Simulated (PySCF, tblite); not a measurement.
**C₂H₁₁GeNSi₃: geometry, infrared bands and NMR shifts**

What infrared bands and NMR shifts should C₂H₁₁GeNSi₃ (`N#C[CH2][GeH2][SiH2][SiH2][SiH3]`) show?

Programs: tblite 0.8.0 and PySCF 2.14.0, with density-fitted response routines of our own. Each step states its level of theory. These are calculated values for one molecule in the gas phase, unless marked as measured. Atoms count from 0, in the outputs and in this text.

**1. The starting structure**

18 atoms, charge 0, multiplicity 1; geometry from: force field or distance geometry start.

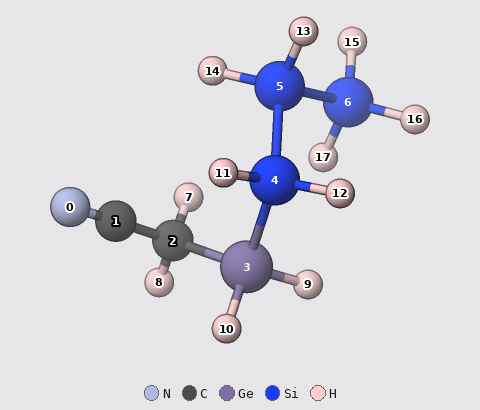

The starting geometry (nitrogen light blue, carbon dark grey, germanium purple, silicon blue, hydrogen pink), atoms numbered.

**2. Optimising the geometry with GFN2-xTB**

The job: settings as JSON, then the geometry in Å.

```
{"job": {"kind": "relax", "xc": "GFN2-xTB", "basis": "xTB"}, "charge": 0, "multiplicity": 1}
N      3.680400    -0.010500    -0.820600
C      2.808800     0.467900    -0.212200
C      1.736700     1.054600     0.580400
Ge     0.845600    -0.313100     1.620200
Si     0.013400    -1.949200     0.218900
Si    -1.033700    -0.948400    -1.490700
Si    -2.544700     0.473600    -0.673600
H      0.997300     1.527400    -0.106200
H      2.144400     1.829800     1.256700
H     -0.333900     0.316900     2.414500
H      1.851400    -0.956900     2.618600
H      1.120000    -2.762400    -0.308600
H     -0.936700    -2.799700     0.954600
H     -1.684100    -1.957600    -2.332100
H     -0.048500    -0.189300    -2.281400
H     -3.242100     1.142100    -1.766900
H     -3.514500    -0.270800     0.149300
H     -1.868500     1.465600     0.167500
```

Launch:

```sh
> OMP_NUM_THREADS=1 python probes_run.py task.json out
```

One launch serves the whole session: the jobs run in the order shown.

Log:

```text
step      E/eV     max force
  0    -539.93847    2.686
  1    -539.95085    6.953
  2    -540.12515    0.531
  3    -540.15087    0.450
  4    -540.26811    0.489
  5    -540.28830    0.440
  6    -540.33398    0.339
  7    -540.34834    0.325
  8    -540.36161    0.281
  9    -540.36851    0.219
 10    -540.37565    0.237
 11    -540.38067    0.186
 12    -540.38506    0.154
 13    -540.38735    0.107
 14    -540.38828    0.061
 15    -540.38874    0.054
 16    -540.38919    0.072
 17    -540.38975    0.089
 18    -540.39034    0.088
 19    -540.39081    0.066
 20    -540.39110    0.046
 21    -540.39130    0.043
 22    -540.39151    0.053
 23    -540.39177    0.060
 24    -540.39202    0.051
 25    -540.39220    0.030
 26    -540.39232    0.025
 27    -540.39243    0.029
 28    -540.39259    0.037
 29    -540.39278    0.036
 30    -540.39297    0.043
 31    -540.39315    0.045
 32    -540.39336    0.048
 33    -540.39370    0.067
 34    -540.39416    0.067
 35    -540.39466    0.059
 36    -540.39508    0.057
 37    -540.39543    0.063
 38    -540.39581    0.064
 39    -540.39624    0.058
 40    -540.39666    0.061
 41    -540.39707    0.067
 42    -540.39749    0.068
 43    -540.39790    0.070
 44    -540.39821    0.050
 45    -540.39840    0.031
 46    -540.39854    0.040
 47    -540.39873    0.048
 48    -540.39898    0.046
 49    -540.39925    0.053
 50    -540.39948    0.041
 51    -540.39965    0.036
 52    -540.39979    0.034
 53    -540.39993    0.026
 54    -540.40004    0.027
 55    -540.40015    0.024
 56    -540.40028    0.035
 57    -540.40044    0.041
 58    -540.40061    0.038
 59    -540.40075    0.031
 60    -540.40089    0.027
 61    -540.40103    0.045
 62    -540.40115    0.034
 63    -540.40125    0.043
 64    -540.40132    0.027
 65    -540.40137    0.019
 66    -540.40143    0.024
 67    -540.40152    0.032
 68    -540.40163    0.035
 69    -540.40174    0.031
 70    -540.40184    0.022
 71    -540.40195    0.027
 72    -540.40204    0.029
 73    -540.40213    0.036
 74    -540.40225    0.042
 75    -540.40239    0.037
 76    -540.40257    0.046
 77    -540.40280    0.049
 78    -540.40307    0.041
 79    -540.40329    0.031
 80    -540.40333    0.158
 81    -540.40358    0.029
 82    -540.40372    0.025
 83    -540.40407    0.050
 84    -540.40432    0.052
 85    -540.40461    0.048
 86    -540.40479    0.032
 87    -540.40489    0.033
 88    -540.40497    0.030
 89    -540.40508    0.041
 90    -540.40520    0.036
 91    -540.40528    0.081
 92    -540.40540    0.020
 93    -540.40549    0.023
 94    -540.40561    0.019
 95    -540.40569    0.017
 96    -540.40577    0.026
 97    -540.40584    0.049
 98    -540.40587    0.028
 99    -540.40596    0.069
100    -540.40607    0.072
101    -540.40632    0.049
102    -540.40639    0.021
103    -540.40646    0.018
104    -540.40651    0.035
105    -540.40661    0.059
106    -540.40673    0.109
107    -540.40694    0.110
108    -540.40710    0.075
109    -540.40716    0.015
110    -540.40720    0.018
111    -540.40726    0.057
112    -540.40740    0.096
113    -540.40764    0.113
114    -540.40791    0.036
115    -540.40799    0.034
116    -540.40805    0.016
117    -540.40808    0.015
118    -540.40814    0.035
119    -540.40823    0.054
120    -540.40836    0.069
121    -540.40845    0.040
122    -540.40849    0.017
123    -540.40852    0.014
124    -540.40854    0.015
125    -540.40857    0.032
126    -540.40862    0.027
127    -540.40872    0.042
128    -540.40884    0.021
129    -540.40892    0.018
130    -540.40896    0.016
131    -540.40899    0.018
132    -540.40903    0.016
133    -540.40909    0.021
134    -540.40916    0.019
135    -540.40921    0.018
136    -540.40925    0.016
137    -540.40929    0.015
138    -540.40934    0.016
139    -540.40939    0.017
140    -540.40945    0.018
141    -540.40951    0.024
142    -540.40957    0.022
143    -540.40962    0.015
144    -540.40966    0.015
145    -540.40969    0.018
146    -540.40972    0.017
147    -540.40974    0.012
148    -540.40976    0.010
```

Step by step: (not every step is listed)

```tsv
step	energy from step 0 (eV)	largest force (eV/Å)
0	0.0000	2.6860
1	-0.0124	6.9530
2	-0.1867	0.5314
3	-0.2124	0.4502
4	-0.3296	0.4887
5	-0.3498	0.4397
6	-0.3955	0.3392
7	-0.4099	0.3250
8	-0.4231	0.2807
21	-0.4528	0.0433
34	-0.4557	0.0671
47	-0.4603	0.0475
60	-0.4624	0.0273
73	-0.4637	0.0362
86	-0.4663	0.0320
99	-0.4675	0.0691
112	-0.4689	0.0955
125	-0.4701	0.0318
138	-0.4709	0.0163
143	-0.4711	0.0146
144	-0.4712	0.0145
145	-0.4712	0.0185
146	-0.4712	0.0166
147	-0.4713	0.0116
148	-0.4713	0.0099
```

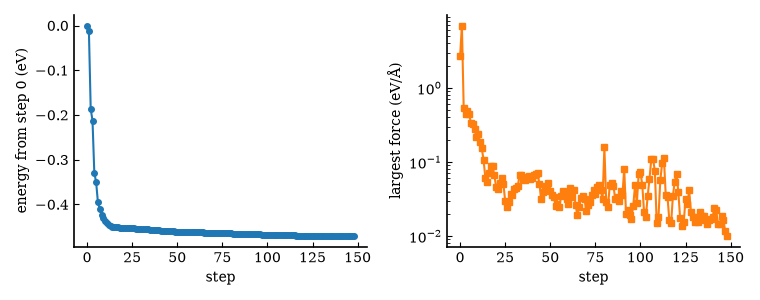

Energy and force, step by step.

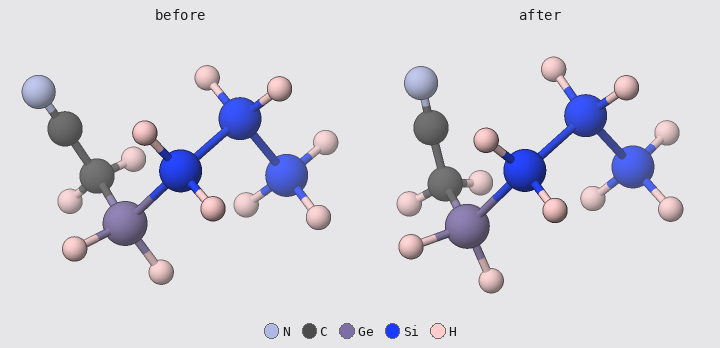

The geometry before (left) and after (right).

Close pairs (by a distance rule), those that changed most:

```tsv
bond	before (Å)	after (Å)	change (Å)
Si5–Si6	2.230	2.324	+0.094
Si4–Si5	2.241	2.330	+0.089
C2–Ge3	1.935	2.018	+0.083
Ge3–Si4	2.309	2.361	+0.052
Ge3–H10	1.557	1.518	-0.038
Ge3–H9	1.555	1.521	-0.034
C1–C2	1.457	1.422	-0.034
C2–H7	1.114	1.091	-0.023
```

The final coordinates are the input of the step that follows.

**3. Harmonic vibrations with GFN2-xTB**

The job: settings as JSON, then the geometry in Å.

```
{"job": {"kind": "ir", "xc": "GFN2-xTB", "basis": "xTB"}, "charge": 0, "multiplicity": 1}
N      2.921088     0.198037    -1.285469
C      2.374257     0.647679    -0.384309
C      1.651602     1.116085     0.747871
Ge     0.939811    -0.489330     1.741878
Si     0.084345    -2.107222     0.249534
Si    -0.981817    -1.053030    -1.534162
Si    -2.480008     0.595077    -0.871204
H      0.826492     1.746283     0.411668
H      2.306698     1.708670     1.386693
H     -0.001367     0.154526     2.748357
H      2.101244    -0.883424     2.637062
H      1.207930    -2.990085    -0.075206
H     -0.833030    -2.935254     1.046038
H     -1.672625    -2.072237    -2.339893
H      0.032396    -0.490801    -2.435441
H     -3.061475     1.370572    -1.967564
H     -3.597067     0.037134    -0.105345
H     -1.827233     1.566996     0.017836
```

Log:

```text
mode    cm-1     km/mol
  1     -30.3      0.04
  2      18.1      2.07
  3      31.7      2.28
  4      49.7      4.89
  5      64.4      1.18
  6      79.4      0.98
  7     112.6      6.66
  8     146.3      2.89
  9     276.2     28.50
 10     308.8     29.11
 11     332.9      4.59
 12     349.6      7.39
 13     369.2      1.15
 14     396.0     24.59
 15     416.4     11.84
 16     435.6      4.83
 17     447.7      7.87
 18     483.6      6.49
 19     534.2      5.26
 20     546.3      3.79
 21     561.3    516.35
 22     569.9    283.94
 23     597.6     37.07
 24     642.1    370.07
 25     671.0    175.45
 26     749.5    166.11
 27     779.1    527.25
 28     803.4    191.43
 29     815.4    148.17
 30     820.3    171.09
 31     827.6    109.88
 32     873.4    258.19
 33    1014.0      5.74
 34    1060.5      4.50
 35    1123.6     59.49
 36    1400.8      8.62
 37    1826.4    425.90
 38    1903.1    592.21
 39    2165.1    114.26
 40    2175.9     91.49
 41    2191.4    401.99
 42    2198.1    338.55
 43    2222.2    226.15
 44    2242.6    432.60
 45    2252.9    269.95
 46    2387.3    262.84
 47    2954.9     22.23
 48    2971.0      7.71
```

Which atoms move in the most intense modes:

```tsv
cm⁻¹	km/mol	atoms
561	516.4	H11 39 %, H14 17 %, H10 15 %
642	370.1	H14 27 %, H12 22 %, H13 17 %, H9 10 %
779	527.2	H15 26 %, H16 25 %, H17 21 %
1826	425.9	H9 59 %, H10 40 %
1903	592.2	H10 59 %, H9 39 %
2191	402.0	H17 81 %
2198	338.6	H14 76 %, H12 12 %
2243	432.6	H16 91 %
```

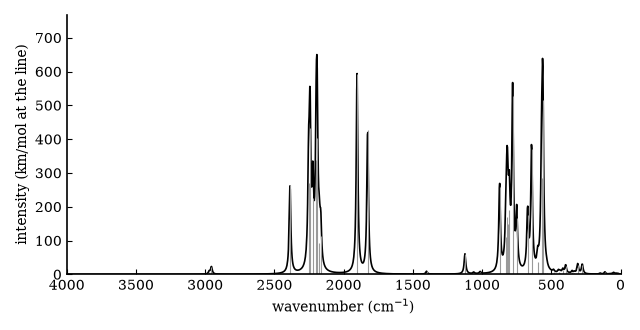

The infrared spectrum from these modes, unscaled. Lines are broadened to a width of 14 cm⁻¹ (Lorentzian).

**4. NMR shieldings: PBE0/pcSseg-1**

The job, as its differences from that of step 3:

```diff
@@ -1,2 +1,2 @@
-{"job": {"kind": "ir", "xc": "GFN2-xTB", "basis": "xTB"}, "charge": 0, "multiplicity": 1}
+{"job": {"kind": "nmr", "xc": "PBE0", "basis": "pcSseg-1"}, "charge": 0, "multiplicity": 1}
 N      2.921088     0.198037    -1.285469
```

With the program's defaults for keys left out, this is: GIAO PBE0/pcSseg-1 NMR shielding, non-relativistic, gas phase.

Log:

```text
coarse grid: 69328 points
cycle   1  E = -3081.8971034493  dE = -3.649e-01  |g| = 9.292e-01  |ddm| = 3.927e+00
cycle   2  E = -3081.7513721776  dE =  1.457e-01  |g| = 1.201e+00  |ddm| = 1.388e+00
cycle   3  E = -3081.9473967489  dE = -1.960e-01  |g| = 3.969e-01  |ddm| = 1.084e+00
cycle   4  E = -3081.9800098269  dE = -3.261e-02  |g| = 7.777e-02  |ddm| = 2.844e-01
cycle   5  E = -3081.9809257021  dE = -9.159e-04  |g| = 1.042e-02  |ddm| = 6.373e-02
cycle   6  E = -3081.9809514904  dE = -2.579e-05  |g| = 2.362e-03  |ddm| = 1.546e-02
cycle   7  E = -3081.9809531600  dE = -1.670e-06  |g| = 5.642e-04  |ddm| = 3.911e-03
final grid: 141320 points
cycle   8  E = -3081.9809411765  dE = -1.353e-08  |g| = 7.910e-04  |ddm| = 2.658e-03
cycle   9  E = -3081.9809408123  dE =  3.642e-07  |g| = 1.547e-03  |ddm| = 1.665e-03
cycle  10  E = -3081.9809413084  dE = -4.961e-07  |g| = 2.357e-04  |ddm| = 1.075e-03
cycle  11  E = -3081.9809413226  dE = -1.424e-08  |g| = 1.876e-05  |ddm| = 2.392e-04
cycle  12  E = -3081.9809413227  dE = -5.502e-11  |g| = 3.971e-06  |ddm| = 2.125e-05
converged SCF energy = -3081.9809413227

GIAO shielding tensors (ppm)
atom      isotropic    diamagn.    paramagn.     s11        s22        s33       span
  0 N      -29.168     340.846    -370.015   -207.225   -171.381    291.100    498.325
  1 C       61.352     263.233    -201.881    -59.443    -48.067    291.567    351.010
  2 C      190.739     254.841     -64.101    182.565    187.802    201.852     19.287
  3 Ge    1562.206    2758.168   -1195.962   1456.073   1553.605   1676.941    220.868
  4 Si     469.725     881.346    -411.621    454.359    467.907    486.908     32.549
  5 Si     476.733     881.856    -405.123    469.835    473.803    486.561     16.725
  6 Si     463.946     881.015    -417.069    451.884    461.897    478.058     26.174
  7 H       30.110      32.881      -2.771     26.158     27.392     36.779     10.621
  8 H       30.010      28.021       1.989     24.333     27.091     38.605     14.271
  9 H       27.595      30.537      -2.942     21.606     22.039     39.139     17.533
 10 H       27.407      29.653      -2.245     20.533     22.132     39.557     19.023
 11 H       27.698      29.406      -1.708     23.505     25.188     34.401     10.896
 12 H       28.113      29.278      -1.165     24.231     25.422     34.687     10.457
 13 H       28.040      29.322      -1.282     23.808     25.356     34.956     11.148
 14 H       27.665      31.453      -3.787     23.518     26.495     32.983      9.465
 15 H       28.030      29.152      -1.122     24.465     25.012     34.614     10.148
 16 H       28.170      29.549      -1.378     24.626     25.930     33.955      9.329
 17 H       28.320      31.076      -2.756     23.874     28.731     32.354      8.480
```

Wall time 79 s (1 thread of Arm Neoverse N1, shared host); peak memory 1.1 GiB.

Shifts follow as δ = σ(reference) − σ, with reference shieldings (ppm) from runs at the same level and on the same kind of geometry: 1H TMS 31.72, 13C TMS 186.9, 29Si TMS 349.2, 15N NH3 267.7, 73Ge GeMe4 1331. The references are single molecules in the gas phase, so shifts against H2O, NH3, PH3, H3PO4 or CFCl3 are not on the usual liquid scales and can be off by tens of ppm. Atoms listed in one row are averaged.

```tsv
atoms	environment	σ (ppm)	δ (ppm)
C1	nitrile carbon	61.4	125.6
C2	sp3 CH2 bonded to Ge, α to a nitrile	190.7	-3.8
H9, H10	hydrogen on a germanium bonded to C, Si	27.50	4.22
H13, H14	hydrogen on a silicon bonded to 2 Si	27.85	3.86
H11, H12	hydrogen on a silicon bonded to Ge, Si	27.91	3.81
H15, H16, H17	hydrogen on a silicon bonded to Si	28.17	3.54
H7, H8	hydrogen on an sp3 CH2 bonded to Ge, α to a nitrile	30.06	1.66
N0	nitrile nitrogen	-29.2	296.9
Ge3	germanium bonded to C, Si, 2 H	1562	-231
Si6	silicon bonded to Si, 3 H	463.9	-114.8
Si4	silicon bonded to Ge, Si, 2 H	469.7	-120.6
Si5	silicon bonded to 2 Si, 2 H	476.7	-127.6
```

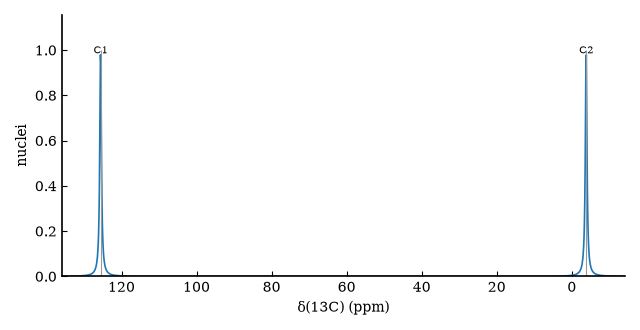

13C lines at the computed shifts, without couplings. Lines are broadened to a width of 0.52 ppm (Lorentzian).

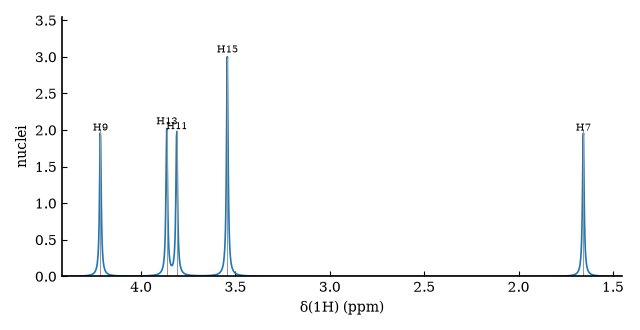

1H lines at the computed shifts, without couplings. Lines are broadened to a width of 0.01 ppm (Lorentzian).

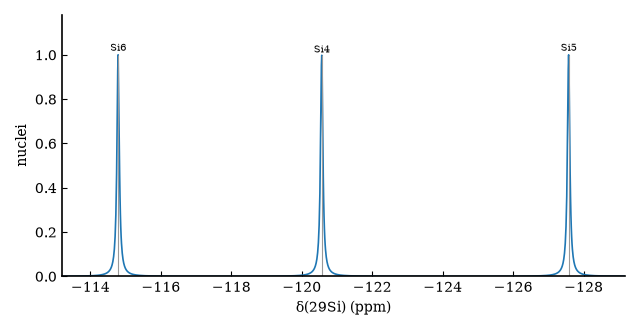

29Si lines at the computed shifts, without couplings. Lines are broadened to a width of 0.08 ppm (Lorentzian).

Charges from the same density, by scheme (e):

```tsv
atoms	Mulliken	IAO	Hirshfeld	ESP fit
N0	-0.26	-0.28	-0.24	-0.49
C1	0.05	0.13	0.07	0.38
C2	-0.44	-0.53	-0.13	-0.37
Ge3	0.00	0.37	0.25	0.23
Si4	0.22	0.18	0.16	0.10
Si5	-0.05	0.15	0.16	0.14
Si6	0.22	0.30	0.22	0.16
```

Hirshfeld charges:

N0 -0.24; C1 0.07; C2 -0.13; Ge3 0.25; Si4 0.16; Si5 0.16; Si6 0.22; H7 0.06; H8 0.07; H9 -0.07; H10 -0.07; H11 -0.06; H12 -0.07; H13 -0.07; H14 -0.06; H15 -0.07; H16 -0.07; H17 -0.08

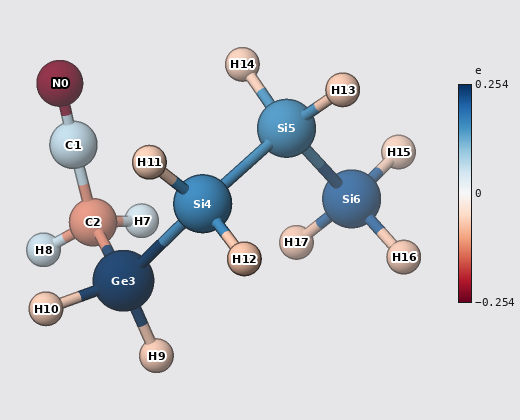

Hirshfeld charges, as colours on the atoms.

Mayer bond orders: N0–C1 3.00, C1–C2 1.02, C2–Ge3 0.85, Ge3–Si4 0.88, Si4–Si5 0.88, Si5–Si6 0.89.

**5. Summary of results**

```
                                                              quantity                             value
                             strongest single infrared mode (GFN2-xTB)             1903 cm⁻¹, 592 km/mol
                                          zero-point energy (GFN2-xTB)                     66.0 kcal/mol
                                13C shifts against TMS (PBE0/pcSseg-1)                   125.6, -3.8 ppm
1H shifts against TMS (PBE0/pcSseg-1, means over atoms taken as alike)  4.22, 3.86, 3.81, 3.54, 1.66 ppm
                                15N shifts against NH3 (PBE0/pcSseg-1)                         296.9 ppm
                             73Ge shifts against GeMe4 (PBE0/pcSseg-1)                          -231 ppm
                               29Si shifts against TMS (PBE0/pcSseg-1)        -114.8, -120.6, -127.6 ppm
```

In words: Over 148 steps the energy fell by 0.471 eV; of the close pairs, Si5–Si6 changed most, 2.230 to 2.324 Å. The lowest mode is imaginary (30i cm⁻¹), so the xTB geometry is not a minimum. The strongest single mode, at 1903 cm⁻¹, moves mainly H10 and H9. Unscaled tight-binding wavenumbers are off by several per cent, some by more. Its intensities can rank the bands wrongly. C1 (nitrile carbon) lies farthest downfield among carbon, at 125.6 ppm; typical of a nitrile. At PBE0/pcSseg-1: The largest span, 498 ppm, is at N0, where the paramagnetic term is -370 ppm. Spin-orbit coupling is left out, which matters for shieldings and couplings at and beside the heavy atoms.
